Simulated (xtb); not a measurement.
## Calculation of the molecule and its ions, with input and output: C₂H₃FOSi (part 1 of 2)

System: C₂H₃FOSi.
Method: GFN1-xTB (xtb 6.7.1).

The run did not end well.

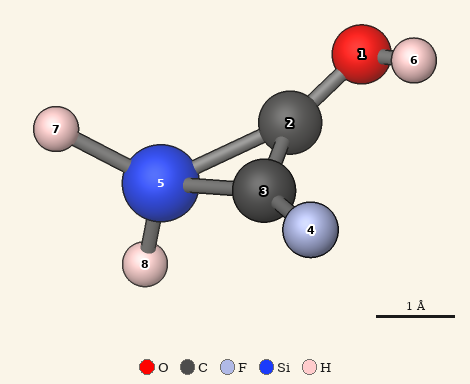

Fig. 1: The structure (ball-and-stick view, seen at a tilt; atoms are numbered from 1 in the order of the input). Bond lengths as drawn: C–C 1.39 Å, C–F 1.34 Å, C–O 1.30 Å, C–Si 1.87 Å, H–O 0.93 Å and H–Si 1.44 to 1.57 Å.

## The input (geo.gen)
```
8 C
 O C F Si H
   1  1     -0.84004600      1.38144900      1.13261100
   2  2     -0.34827500      0.45655700      0.35951900
   3  2      0.56993100      0.36941700     -0.67643600
   4  3      1.18055400      1.22504200     -1.50190500
   5  4      0.02216000     -1.32418100     -0.08746100
   6  5     -0.58773800      2.22165900      0.81140400
   7  5      1.05152600     -2.21297200      0.69721000
   8  5     -0.89660800     -2.14195500     -0.84021400
```

## File .CHRG
```
0
```

## File .UHF
```
0
```

Launch command:
```bash
xtb geo.gen --vipea --dipole | tee xtb.out
```

## The program's output
```
* xtb version 6.7.1
   ID    Z sym.   atoms
    1    8 O      1
    2    6 C      2, 3
    3    9 F      4
    4   14 Si     5
    5    1 H      6-8

           -------------------------------------------------
          |                Calculation Setup                |
           -------------------------------------------------

          program call               : xtb geo.gen --vipea --dipole
          coordinate file            : geo.gen
          omp threads                :                     1

           -------------------------------------------------
          |                 G F N 1 - x T B                 |
           -------------------------------------------------

      * Hamiltonian:
        H0-scaling (s, p, d)           1.850000    2.250000    2.000000
        zeta-weighting                 0.000000
      * Dispersion:
        s8                             2.400000
        a1                             0.630000
        a2                             5.000000
        s9                             0.000000
      * Repulsion:
        kExp                           1.500000
        rExp                           1.000000
      * Coulomb:
        alpha                          2.000000
        third order                    atomic
        anisotropic                    false
      * Halogen bond correction:
        rad-scale                      1.300000
        damping                        0.440000

          ...................................................
          :                      SETUP                      :
          :.................................................:
          :  # basis functions                  32          :
          :  # atomic orbitals                  31          :
          :  # shells                           17          :
          :  # electrons                        28          :
          :  # halogen bonds                     0          :
          :  max. iterations                   250          :
          :  Hamiltonian                  GFN1-xTB          :
          :  restarted?                      false          :
          :  GBSA solvation                  false          :
          :  PC potential                    false          :
          :  electronic temp.          300.0000000     K    :
          :  accuracy                    1.0000000          :
          :  -> integral cutoff          0.2500000E+02      :
          :  -> integral neglect         0.1000000E-07      :
          :  -> SCF convergence          0.1000000E-05 Eh   :
          :  -> wf. convergence          0.2000000E-04 e    :
          :  Broyden damping             0.4000000          :
          :  net charge                          0          :
          :  unpaired electrons                  0          :
          ...................................................

 iter      E             dE          RMSdq      gap      omega  full diag
   1    -17.5364391 -0.175364E+02  0.773E+00    4.14       0.0  T
   2    -17.5628475 -0.264083E-01  0.484E+00    4.40       1.0  T
   3    -17.5483222  0.145252E-01  0.139E+00    4.12       1.0  T
   4    -17.5678526 -0.195304E-01  0.155E-01    4.43       1.0  T
   5    -17.5679548 -0.102125E-03  0.474E-02    4.42       1.0  T
   6    -17.5679649 -0.101658E-04  0.885E-03    4.42       4.0  T
   7    -17.5679652 -0.276423E-06  0.357E-03    4.42       9.9  T
   8    -17.5679653 -0.700138E-07  0.661E-04    4.42      53.5  T
   9    -17.5679653 -0.267121E-08  0.125E-04    4.42     282.1  T
  10    -17.5679653 -0.588756E-10  0.347E-05    4.42    1020.3  T

   *** convergence criteria satisfied after 10 iterations ***

         #    Occupation            Energy/Eh            Energy/eV
      -------------------------------------------------------------
         1        2.0000           -0.8408927             -22.8819
       ...           ...                  ...                  ...
         8        2.0000           -0.5625389             -15.3075
         9        2.0000           -0.5506270             -14.9833
        10        2.0000           -0.5449178             -14.8280
        11        2.0000           -0.4808870             -13.0856
        12        2.0000           -0.4395490             -11.9607
        13        2.0000           -0.4260811             -11.5943
        14        2.0000           -0.4122290             -11.2173 (HOMO)
        15                         -0.2496397              -6.7930 (LUMO)
        16                         -0.2416761              -6.5763
        17                         -0.1910599              -5.1990
        18                         -0.1702533              -4.6328
        19                         -0.1261193              -3.4319
       ...                                ...                  ...
        31                          1.3959372              37.9854
      -------------------------------------------------------------
                  HL-Gap            0.1625893 Eh            4.4243 eV
             Fermi-level           -0.3309343 Eh           -9.0052 eV

 SCC (total)                   0 d,  0 h,  0 min,  0.005 sec
 SCC setup                      ...        0 min,  0.000 sec (  1.379%)
 Dispersion                     ...        0 min,  0.000 sec (  0.602%)
 classical contributions        ...        0 min,  0.000 sec (  0.121%)
 integral evaluation            ...        0 min,  0.001 sec ( 22.678%)
 iterations                     ...        0 min,  0.002 sec ( 35.881%)
 molecular gradient             ...        0 min,  0.002 sec ( 36.480%)
 printout                       ...        0 min,  0.000 sec (  2.658%)

         :::::::::::::::::::::::::::::::::::::::::::::::::::::
         ::                     SUMMARY                     ::
         :::::::::::::::::::::::::::::::::::::::::::::::::::::
         :: total energy             -17.444557441577 Eh    ::
         :: gradient norm              0.093688855381 Eh/a0 ::
         :: HOMO-LUMO gap              4.424279851624 eV    ::
         ::.................................................::
         :: SCC energy               -17.567965265249 Eh    ::
         :: -> electrostatic           0.047367811293 Eh    ::
         :: repulsion energy           0.125678433563 Eh    ::
         :: dispersion energy         -0.002270609892 Eh    ::
         :: halogen bond corr.         0.000000000000 Eh    ::
         :: add. restraining           0.000000000000 Eh    ::
         :: total charge              -0.000000000000 e     ::
         :::::::::::::::::::::::::::::::::::::::::::::::::::::

           -------------------------------------------------
          |        vertical delta SCC IP calculation        |
           -------------------------------------------------

 iter      E             dE          RMSdq      gap      omega  full diag
   1    -17.0079369 -0.170079E+02  0.158E+00    4.42       0.0  T
   2    -17.0289558 -0.210189E-01  0.118E+00    4.28       1.0  T
   3    -17.0343353 -0.537948E-02  0.793E-01    4.30       1.0  T
   4    -17.0341570  0.178323E-03  0.519E-01    4.28       1.0  T
   5    -17.0344945 -0.337538E-03  0.228E-01    4.26       1.0  T
   6    -17.0349742 -0.479712E-03  0.606E-02    4.28       1.0  T
   7    -17.0350205 -0.462951E-04  0.202E-02    4.28       1.8  T
   8    -17.0350228 -0.224019E-05  0.838E-03    4.28       4.2  T
   9    -17.0350233 -0.564647E-06  0.205E-03    4.28      17.2  T
  10    -17.0350234 -0.202236E-07  0.101E-03    4.28      34.9  T
  11    -17.0350234 -0.703755E-08  0.639E-05    4.28     553.3  T
  12    -17.0350234 -0.102496E-10  0.895E-05    4.28     395.0  T
     SCC iter.                  ...        0 min,  0.002 sec
     gradient                   ...        0 min,  0.002 sec
------------------------------------------------------------------------
empirical IP shift (eV):    4.8455
delta SCC IP (eV):    9.6566
------------------------------------------------------------------------
           -------------------------------------------------
          |        vertical delta SCC EA calculation        |
           -------------------------------------------------

 iter      E             dE          RMSdq      gap      omega  full diag
   1    -17.5895080 -0.175895E+02  0.327E+00    1.00       0.0  T
   2    -17.6901534 -0.100645E+00  0.400E+00    0.44       1.0  T
   3    -17.6905713 -0.417835E-03  0.178E+00    0.10       1.0  T
   4    -17.7026493 -0.120780E-01  0.320E+00    0.56       1.0  T
   5    -17.7163790 -0.137297E-01  0.238E+00    0.66       1.0  T
   6    -17.7242976 -0.791862E-02  0.189E+00    0.72       1.0  T
   7    -17.7646266 -0.403290E-01  0.175E+00    1.12       1.0  T
   8    -19.9363733 -0.217175E+01  0.691E+00    1.28       1.0  T
   9    -19.9350918  0.128155E-02  0.691E+00    1.28       1.0  T
  10    -17.7953690  0.213972E+01  0.202E+00    1.32       1.0  T
  11    -17.7689699  0.263991E-01  0.173E+00    1.13       1.0  T
  12    -17.7531499  0.158200E-01  0.152E+00    0.97       1.0  T
  13    -17.7330758  0.200741E-01  0.142E+00    0.70       1.0  T
  14    -17.7218272  0.112486E-01  0.348E+00    0.88       1.0  T
  15    -17.9049271 -0.183100E+00  0.792E+00    1.25       1.0  T
  16    -21.7312774 -0.382635E+01  0.168E+01    0.18       1.0  T
  17    -17.7611288  0.397015E+01  0.557E+00    1.26       1.0  T
  18    -25.8415762 -0.808045E+01  0.201E+01    0.32       1.0  T
  19    -17.7204919  0.812108E+01  0.283E+00    0.73       1.0  T
  20    -17.7782223 -0.577304E-01  0.619E+00    1.35       1.0  T
  21    -18.7572193 -0.978997E+00  0.119E+01    0.81       1.0  T
  22    -19.9926396 -0.123542E+01  0.145E+01    0.48       1.0  T
  23    -20.3752029 -0.382563E+00  0.150E+01    0.40       1.0  T
  24    -20.3490089  0.261940E-01  0.150E+01    0.40       1.0  T
  25    -20.9634774 -0.614468E+00  0.158E+01    0.29       1.0  T
  26    -21.3694619 -0.405985E+00  0.163E+01    0.23       1.0  T
  27    -21.0012173  0.368245E+00  0.159E+01    0.28       1.0  T
  28    -20.8806431  0.120574E+00  0.157E+01    0.30       1.0  T
  29    -20.6057717  0.274871E+00  0.153E+01    0.34       1.0  T
  30    -20.0804959  0.525276E+00  0.146E+01    0.43       1.0  T
  31    -19.5500710  0.530425E+00  0.136E+01    0.51       1.0  T
  32    -18.7229065  0.827165E+00  0.117E+01    0.68       1.0  T
  33    -18.0952553  0.627651E+00  0.944E+00    0.89       1.0  T
  34    -17.7947898  0.300465E+00  0.717E+00    1.08       1.0  T
  35    -17.7041443  0.906456E-01  0.513E+00    1.16       1.0  T
  36    -17.7002534  0.389083E-02  0.353E+00    0.95       1.0  T
  37    -17.7192653 -0.190118E-01  0.254E+00    0.89       1.0  T
  38    -17.8177018 -0.984365E-01  0.257E+00    1.45       1.0  T
  39    -18.9194554 -0.110175E+01  0.560E+00    1.45       1.0  T
  40    -20.3029571 -0.138350E+01  0.752E+00    1.05       1.0  T
  41    -46.3331549 -0.260302E+02  0.226E+01    0.26       1.0  T
  42    -28.8334369  0.174997E+02  0.137E+01    0.07       1.0  T
  43   -119.1102538 -0.902768E+02  0.356E+01    0.46       1.0  T
  44   -193.1946017 -0.740843E+02  0.373E+01    0.17       1.0  T
  45   -185.4778984  0.771670E+01  0.382E+01    0.13       1.0  T
  46   -182.7119148  0.276598E+01  0.383E+01    0.11       1.0  T
  47   -185.5335520 -0.282164E+01  0.381E+01    0.13       1.0  T
  48   -179.3414825  0.619207E+01  0.383E+01    0.10       1.0  T
  49   -165.6104680  0.137310E+02  0.381E+01    0.06       1.0  T
  50   -123.6330947  0.419774E+02  0.351E+01    0.07       1.0  T
  51    -97.6595618  0.259735E+02  0.324E+01    0.11       1.0  T
  52    -18.5782164  0.790813E+02  0.486E+00    1.65       1.0  T
  53    -20.3188564 -0.174064E+01  0.739E+00    1.28       1.0  T
  54    -19.1407620  0.117809E+01  0.579E+00    1.60       1.0  T
  55    -18.8102797  0.330482E+00  0.527E+00    1.70       1.0  T
  56    -18.8265984 -0.163186E-01  0.531E+00    1.64       1.0  T
  57    -18.8249322  0.166620E-02  0.531E+00    1.62       1.0  T
  58    -18.8296980 -0.476584E-02  0.532E+00    1.62       1.0  T
  59    -18.7207278  0.108970E+00  0.510E+00    1.66       1.0  T
  60    -18.4666189  0.254109E+00  0.454E+00    1.76       1.0  T
  61    -18.1796964  0.286923E+00  0.375E+00    1.89       1.0  T
  62    -17.9426364  0.237060E+00  0.283E+00    1.70       1.0  T
  63    -17.8007448  0.141892E+00  0.196E+00    1.29       1.0  T
  64    -17.7425790  0.581658E-01  0.146E+00    0.81       1.0  T
  65    -17.7228274  0.197516E-01  0.209E+00    0.59       1.0  T
  66    -17.7815280 -0.587006E-01  0.615E+00    1.33       1.0  T
```

Timing: the xtb run behind this (8 atoms in its input) lasted 0.31 s of wall time on one thread of Arm Neoverse V2. The host was shared with other jobs.
